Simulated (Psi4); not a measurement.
# Property calculation, with input and output: C2H3Ge

- system: C2H3Ge, multiplicity 2
- method: BP86/def2-TZVP, UKS (Psi4 1.11)

The geometry comes from this level: PBE0-D4/def2-TZVP.

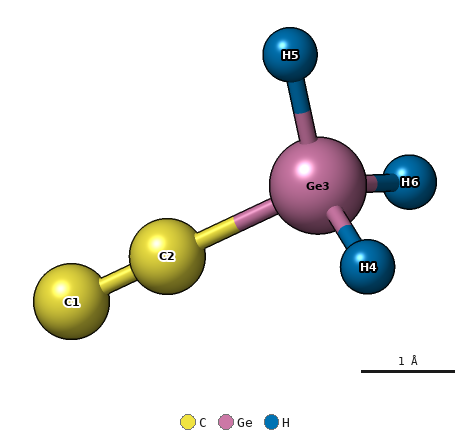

**Figure 1.** The structure as given in the input (ball-and-stick view, seen at a tilt; atoms are numbered from 1 in the order of the input). Sticks mark near contacts. Bond lengths as drawn: C–C 1.21 Å, C–Ge 1.90 Å and Ge–H 1.53 Å.

## The input (c2h3ge.dat)
```
memory 1.6 GB

molecule molecule1 {
  0 2
  C      1.063000    -1.993700     1.127200
  C      0.554800    -1.039400     0.581600
  Ge    -0.244200     0.461100    -0.277700
  H     -1.482100    -0.028100    -1.035900
  H      0.783700     1.059700    -1.242900
  H     -0.633000     1.476400     0.801400
  units angstrom
  symmetry c1
}

set {
  reference            uks
  puream               true
  scf_type             pk
  dft_radial_points    50
  dft_spherical_points 194
  maxiter              100
}

E, wfn = energy("bp86/def2-TZVP", return_wfn=True)
oeprop(wfn, "DIPOLE", "QUADRUPOLE", "MULLIKEN_CHARGES", "LOWDIN_CHARGES", title="BP86")
```

Hardware: 1 thread of AMD EPYC (Zen 3), 24 GiB of memory available, shared host.

Command:
```bash
psi4 c2h3ge.dat c2h3ge.out -n 1
```

## What the program printed
```
Psi4 1.11 release

   => Loading Basis Set <=

    Name: DEF2-TZVP
    Role: ORBITAL
    Keyword: BASIS

         ---------------------------------------------------------
                                   SCF
                              UKS Reference
                        1 Threads,   1525 MiB Core
         ---------------------------------------------------------

  ==> Geometry <==

    Molecular point group: c1
    Full point group: C1

    Geometry (in Angstrom), charge = 0, multiplicity = 2:

       Center              X                  Y                   Z               Mass
    ------------   -----------------  -----------------  -----------------  -----------------
         C            1.062799591734    -1.995834637550     1.142171290941    12.000000000000
         C            0.554599591734    -1.041534637550     0.596571290941    12.000000000000
         GE          -0.244400408266     0.458965362450    -0.262728709059    73.921177761000
         H           -1.482300408266    -0.030234637550    -1.020928709059     1.007825032230
         H            0.783499591734     1.057565362450    -1.227928709059     1.007825032230
         H           -0.633200408266     1.474265362450     0.816371290941     1.007825032230

  Running in c1 symmetry.

  Rotational constants: A =      2.62999  B =      0.13000  C =      0.13000 [cm^-1]
  Rotational constants: A =  78845.07682  B =   3897.40636  C =   3897.40074 [MHz]
  Nuclear repulsion =  141.342199821380973

  Charge       = 0
  Multiplicity = 2
  Electrons    = 47
  Nalpha       = 24
  Nbeta        = 23

  ==> Algorithm <==

  SCF Algorithm Type is PK.
  DIIS enabled.
  MOM disabled.
  Fractional occupation disabled.
  Guess Type is SAD.
  Energy threshold   = 1.00e-06
  Density threshold  = 1.00e-06
  Integral threshold = 1.00e-12

  ==> Primary Basis <==

  Basis Set: DEF2-TZVP
    Blend: DEF2-TZVP
    Number of shells: 50
    Number of basis functions: 128
    Number of Cartesian functions: 145
    Spherical Harmonics?: true
    Max angular momentum: 3

  ==> DFT Potential <==

   => LibXC <=

    Version 7.1.2

   => Composite Functional: BP86 <=

    BP86 GGA Exchange-Correlation Functional

    Deriv               =              1
    GGA                 =           TRUE
    Meta                =          FALSE

    Exchange Hybrid     =          FALSE
    MP2 Hybrid          =          FALSE

   => Exchange Functionals <=

    1.0000     XC_GGA_X_B88

   => Correlation Functionals <=

    1.0000     XC_GGA_C_P86

   => LibXC Density Thresholds  <==

    XC_GGA_C_P86:  1.00E-15
    XC_GGA_X_B88:  1.00E-15

   => Molecular Quadrature <=

    Radial Scheme          =       TREUTLER
    Pruning Scheme         =           NONE
    Nuclear Scheme         =       TREUTLER

    Blocking Scheme        =         OCTREE
    BS radius alpha        =              1
    Pruning alpha          =              1
    Radial Points          =             50
    Spherical Points       =            194
    Total Points           =          56376
    Total Blocks           =            499
    Max Points             =            252
    Max Functions          =            126
    Weights Tolerance      =       1.00E-15

  ==> Integral Setup <==

  Using in-core PK algorithm.
   Calculation information:
      Number of atoms:                   6
      Number of AO shells:              50
      Number of primitives:             96
      Number of atomic orbitals:       145
      Number of basis functions:       128

      Integral cutoff                 1.00e-12
      Number of threads:                 1

  Performing in-core PK
  Using 68169792 doubles for integral storage.
  We computed 738745 shell quartets total.
  Whereas there are 813450 unique shell quartets.

  ==> DiskJK: Disk-Based J/K Matrices <==

    J tasked:                  Yes
    K tasked:                   No
    wK tasked:                  No
    Memory [MiB]:             1029
    Schwarz Cutoff:          1E-12

  Cached 50.1% of DFT collocation blocks in 0.083 [GiB].

  Minimum eigenvalue in the overlap matrix is 6.5162321457E-05.
  Reciprocal condition number of the overlap matrix is 1.1395067782E-05.
    Using symmetric orthogonalization.

  ==> Pre-Iterations <==

  SCF Guess: Superposition of Atomic Densities via on-the-fly atomic UHF (no occupation information).

   -------------------------
    Irrep   Nso     Nmo
   -------------------------
     A        128     128
   -------------------------
    Total     128     128
   -------------------------

  ==> Iterations <==

                        Total Energy        Delta E     RMS |[F,P]|

   @UKS iter SAD: -2151.88005706049216   -2.15188e+03   0.00000e+00
   @UKS iter   1: -2153.13757699331381   -1.25752e+00   2.57257e-02 ADIIS/DIIS
   @UKS iter   2: -2123.80797781707770    2.93296e+01   1.04222e-01 ADIIS
   @UKS iter   3: -2153.33496854106033   -2.95270e+01   2.60256e-02 ADIIS/DIIS
   @UKS iter   4: -2154.97701011296613   -1.64204e+00   4.37469e-03 ADIIS/DIIS
   @UKS iter   5: -2154.70969300276147    2.67317e-01   6.30122e-03 ADIIS/DIIS
   @UKS iter   6: -2155.08986483444005   -3.80172e-01   1.49760e-03 ADIIS/DIIS
   @UKS iter   7: -2155.11147414531160   -2.16093e-02   5.66893e-04 ADIIS/DIIS
   @UKS iter   8: -2155.11455104177730   -3.07690e-03   1.54913e-04 ADIIS/DIIS
   @UKS iter   9: -2155.11473069411431   -1.79652e-04   5.04427e-05 DIIS
   @UKS iter  10: -2155.11475635431589   -2.56602e-05   1.06489e-05 DIIS
   @UKS iter  11: -2155.11475848042892   -2.12611e-06   5.35403e-06 DIIS
   @UKS iter  12: -2155.11475931836367   -8.37935e-07   3.11878e-06 DIIS
   @UKS iter  13: -2155.11476009714170   -7.78778e-07   1.97053e-06 DIIS
   @UKS iter  14: -2155.11476051739373   -4.20252e-07   7.21372e-07 DIIS
  Energy and wave function converged.

  ==> Post-Iterations <==

   Electrons on quadrature grid:
      Nalpha   =   23.9999966673 ; deviation = -3.333e-06
      Nbeta    =   22.9999949043 ; deviation = -5.096e-06
      Ntotal   =   46.9999915716 ; deviation = -8.428e-06

   @Spin Contamination Metric:   1.789143942E-02
   @S^2 Expected:                7.500000000E-01
   @S^2 Observed:                7.678914394E-01
   @S   Expected:                5.000000000E-01
   @S   Observed:                5.000000000E-01

    Orbital Energies [Eh]
    ---------------------

    Alpha Occupied:

       1A   -397.202313     2A    -49.208751     3A    -43.821716
       4A    -43.821027     5A    -43.821027     6A     -9.959339
       7A     -9.916057     8A     -5.994696     9A     -4.211970
      10A     -4.209600    11A     -4.209600    12A     -1.120193
      13A     -1.118118    14A     -1.118116    15A     -1.115674
      16A     -1.115669    17A     -0.698497    18A     -0.549174
      19A     -0.395248    20A     -0.335328    21A     -0.335313
      22A     -0.331485    23A     -0.273825    24A     -0.273821

    Alpha Virtual:

      25A     -0.040574    26A     -0.040569    27A     -0.005913
      28A      0.006983    29A      0.048449    30A      0.048465
      31A      0.128767    32A      0.159346    33A      0.159361
      34A      0.174203    35A      0.175641    36A      0.175652
      37A      0.185552    38A      0.251766    39A      0.260606
      40A      0.260624    41A      0.320575    42A      0.335856
      43A      0.335900    44A      0.393593    45A      0.393686
      46A      0.426165    47A      0.426209    48A      0.430593
      49A      0.542214    50A      0.572816    51A      0.588067
      52A      0.588114    53A      0.734334    54A      0.734451
      55A      0.734603    56A      0.830107    57A      0.857665
      58A      0.857753    59A      0.870349    60A      0.875778
      61A      0.875819    62A      0.925568    63A      0.925594
      64A      1.027975    65A      1.048058    66A      1.048235
      67A      1.079256    68A      1.125811    69A      1.155828
      70A      1.155952    71A      1.308993    72A      1.353492
      73A      1.353494    74A      1.488757    75A      1.555074
      76A      1.555091    77A      1.616394    78A      1.616416
      79A      1.712871    80A      1.712904    81A      1.756436
      82A      1.774397    83A      1.841866    84A      1.841894
      85A      1.910766    86A      1.927373    87A      2.134120
      88A      2.203691    89A      2.203722    90A      2.383933
      91A      2.432180    92A      2.438073    93A      2.448248
      94A      2.448267    95A      2.512116    96A      2.512151
      97A      2.567949    98A      2.617323    99A      2.617365
     100A      2.725094   101A      2.725117   102A      2.761822
     103A      2.840479   104A      2.855326   105A      2.861897
     106A      2.862006   107A      2.886902   108A      2.886995
     109A      2.949633   110A      3.024044   111A      3.024104
     112A      3.103659   113A      3.103716   114A      3.509612
     115A      3.524137   116A      3.524326   117A      3.527269
     118A      3.527467   119A      4.195916   120A      4.195934
     121A      4.469687   122A      4.469714   123A      4.515582
     124A      4.546737   125A      4.730013   126A      6.123590
     127A     21.769960   128A     22.354643

    Beta Occupied:

       1A   -397.202245     2A    -49.208750     3A    -43.821630
       4A    -43.821016     5A    -43.821016     6A     -9.942012
       7A     -9.915398     8A     -5.994641     9A     -4.211785
      10A     -4.209589    11A     -4.209589    12A     -1.119834
      13A     -1.117997    14A     -1.117995    15A     -1.115584
      16A     -1.115579    17A     -0.682895    18A     -0.545061
      19A     -0.378350    20A     -0.335029    21A     -0.335018
      22A     -0.262234    23A     -0.262229

    Beta Virtual:

      24A     -0.224467    25A     -0.024257    26A     -0.024251
      27A     -0.005617    28A      0.008268    29A      0.053340
      30A      0.053358    31A      0.142821    32A      0.159802
      33A      0.159814    34A      0.178842    35A      0.178855
      36A      0.183439    37A      0.207158    38A      0.264721
      39A      0.271498    40A      0.271515    41A      0.325314
      42A      0.339557    43A      0.339603    44A      0.394256
      45A      0.394355    46A      0.425930    47A      0.425970
      48A      0.431892    49A      0.548021    50A      0.587114
      51A      0.597461    52A      0.597534    53A      0.748973
      54A      0.749041    55A      0.764753    56A      0.830158
      57A      0.871249    58A      0.871328    59A      0.881668
      60A      0.881711    61A      0.890331    62A      0.932750
      63A      0.932805    64A      1.059072    65A      1.059266
      66A      1.079866    67A      1.088596    68A      1.153395
      69A      1.172749    70A      1.172881    71A      1.311786
      72A      1.368239    73A      1.368242    74A      1.503990
      75A      1.555874    76A      1.555896    77A      1.626343
      78A      1.626364    79A      1.713505    80A      1.713536
      81A      1.757770    82A      1.815910    83A      1.843031
      84A      1.843057    85A      1.910663    86A      1.953156
      87A      2.143598    88A      2.205345    89A      2.205366
      90A      2.387618    91A      2.438389    92A      2.446396
      93A      2.459520    94A      2.459564    95A      2.516798
      96A      2.516862    97A      2.575695    98A      2.630094
      99A      2.630136   100A      2.734547   101A      2.734569
     102A      2.783504   103A      2.850921   104A      2.864193
     105A      2.903842   106A      2.904051   107A      2.929768
     108A      2.929953   109A      3.015294   110A      3.034772
     111A      3.034829   112A      3.118630   113A      3.118693
     114A      3.549223   115A      3.549247   116A      3.579322
     117A      3.592154   118A      3.592196   119A      4.196394
     120A      4.196411   121A      4.500220   122A      4.500246
     123A      4.554596   124A      4.586690   125A      4.743941
     126A      6.126254   127A     21.794883   128A     22.360813

    Final Occupation by Irrep:
              A
    DOCC [    23 ]
    SOCC [     1 ]
    NA   [    24 ]
    NB   [    23 ]

  @UKS Final Energy: -2155.11476051739373

   => Energetics <=

    Nuclear Repulsion Energy =            141.3421998213809729
    One-Electron Energy =               -3278.9251065513853973
    Two-Electron Energy =                1073.5972519206388824
    DFT Exchange-Correlation Energy =     -91.1291057080280069
    Empirical Dispersion Energy =           0.0000000000000000
    VV10 Nonlocal Energy =                  0.0000000000000000
    Total Energy =                      -2155.1147605173937336

  UHF NO Occupations:
  HONO-2 :   22  A 1.9957330
  HONO-1 :   23  A 1.9957274
  HONO-0 :   24  A 1.0000000
  LUNO+0 :   25  A 0.0042726
  LUNO+1 :   26  A 0.0042670
  LUNO+2 :   27  A 0.0003361
  LUNO+3 :   28  A 0.0000824

Computation Completed

Properties will be evaluated at   0.000000,   0.000000,   0.000000 [a0]

Properties computed using the SCF density matrix

 Multipole Moments:

 ------------------------------------------------------------------------------------
     Multipole            Electronic (a.u.)      Nuclear  (a.u.)        Total (a.u.)
 ------------------------------------------------------------------------------------

 L = 1.  Multiply by 2.5417464519 to convert [e a0] to [Debye]
 Dipole X            :         -1.2553130            1.0423367           -0.2129763
 Dipole Y            :          2.3570067           -1.9572422            0.3997645
 Dipole Z            :         -1.3482288            1.1199475           -0.2282814
 Magnitude           :                                                    0.5072306

 ------------------------------------------------------------------------------------

	total time  =         11 seconds =       0.18 minutes

Properties will be evaluated at   0.000000,   0.000000,   0.000000 [a0]

Properties computed using the BP86 density matrix

 Multipole Moments:

 ------------------------------------------------------------------------------------
     Multipole            Electronic (a.u.)      Nuclear  (a.u.)        Total (a.u.)
 ------------------------------------------------------------------------------------

 L = 1.  Multiply by 2.5417464519 to convert [e a0] to [Debye]
 Dipole X            :         -1.2553130            1.0423367           -0.2129763
 Dipole Y            :          2.3570067           -1.9572422            0.3997645
 Dipole Z            :         -1.3482288            1.1199475           -0.2282814
 Magnitude           :                                                    0.5072306

 L = 2.  Multiply by 1.3450342976 to convert [e a0^2] to [Debye ang]
 Quadrupole XX       :        -72.0589427           49.0885030          -22.9704397
 Quadrupole XY       :         70.6355280          -70.8585340           -0.2230060
 Quadrupole XZ       :        -40.4300494           40.5587657            0.1287163
 Quadrupole YY       :       -167.0923741          144.4227655          -22.6696086
 Quadrupole YZ       :         75.9234064          -76.1653696           -0.2419631
 Quadrupole ZZ       :        -77.9014077           54.9519948          -22.9494129
 Traceless XX        :         33.6252988          -33.7325848           -0.1072860
 Traceless YY        :        -61.4081326           61.6016778            0.1935451
 Traceless ZZ        :         27.7828338          -27.8690930           -0.0862592

 ------------------------------------------------------------------------------------
  Mulliken Charges: (a.u.)
   Center  Symbol    Alpha    Beta     Spin     Total
       1     C     3.62685  2.52392  1.10294 -0.15077
       2     C     2.94909  3.08210 -0.13301 -0.03119
       3    GE    15.95747 15.92219  0.03528  0.12034
       4     H     0.48884  0.49059 -0.00175  0.02056
       5     H     0.48885  0.49061 -0.00177  0.02054
       6     H     0.48890  0.49059 -0.00169  0.02051

   Total alpha = 24.00000, Total beta = 23.00000, Total charge = -0.00000

  Lowdin Charges: (a.u.)
   Center  Symbol    Alpha    Beta     Spin     Total
       1     C     3.46950  2.50261  0.96688  0.02789
       2     C     3.17052  3.14889  0.02163 -0.31941
       3    GE    15.80417 15.79042  0.01375  0.40541
       4     H     0.51860  0.51936 -0.00077 -0.03796
       5     H     0.51859  0.51937 -0.00078 -0.03796
       6     H     0.51862  0.51935 -0.00072 -0.03797

  Total alpha = 24.00000, Total beta = 23.00000, Total charge = -0.00000

    Psi4 run time: 0:00:11.54
```

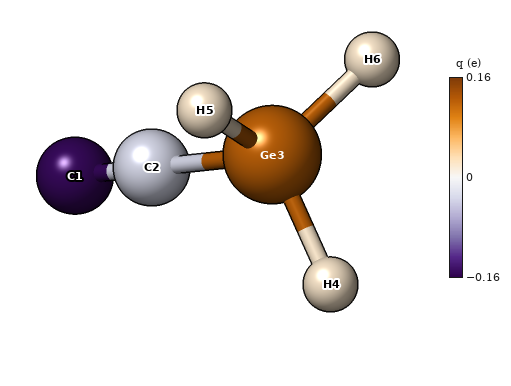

**Figure 2.** Mulliken charges, as the colour of each atom (ball-and-stick view, seen at a tilt; atoms are numbered from 1 in the order of the input; Mulliken charges depend strongly on the basis). By element: C −0.15 to −0.03, Ge +0.12 and H +0.02 e.

## Summary

| quantity | value |
| --- | --- |
| outcome | converged |
| total energy | −2155.114761 hartree |
| basis functions | 128 |
| ⟨S²⟩ | 0.768 |
| dipole moment | 1.29 D |
| wall time | 13 s |
| peak memory | 0.82 GiB |
